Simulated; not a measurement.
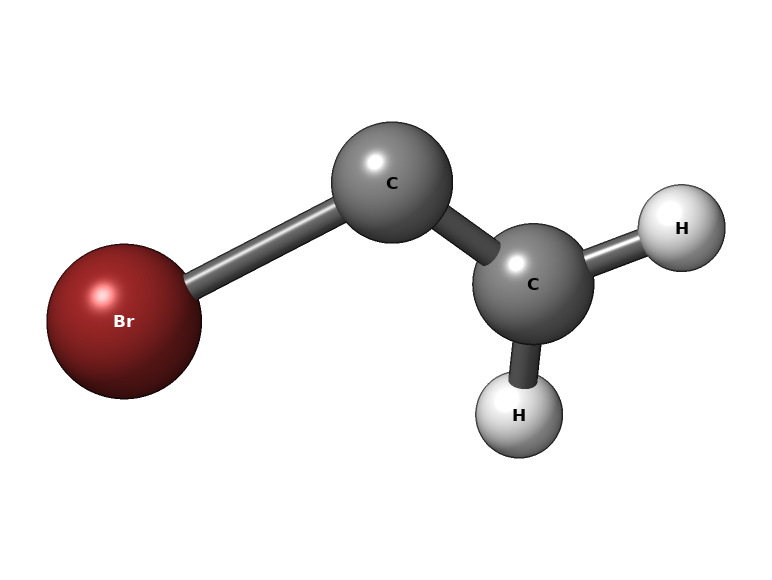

The picture shows a molecular structure as a ball-and-stick model. Every bond is drawn as one stick, whatever its order.

State: charge −1, singlet. The computed structure is the end point of a PBE0-D4/def2-TZVPD optimisation. No frequency run is at hand to confirm it as a minimum.

**Give the formula.**

C2H2Br(-), 5 atoms: 2 carbon, 2 hydrogen and 1 bromine.

**Give the symmetry (Schoenflies symbol).**

Cs.

**How many sets of symmetry-equivalent atoms are there?**

5: 1 C, 1 C, 1 Br, 1 H, 1 H.

**Count the bonded pairs by element.**

2 C–H, 1 C–C, 1 C–Br. Sticks follow a distance rule.

Time and hardware: the PBE0-D4/def2-TZVPD run behind this (5 atoms in its input) took 26 s of wall time on 2 threads of Arm Neoverse V1. The host was shared, so the time is rough. The program was a development build.
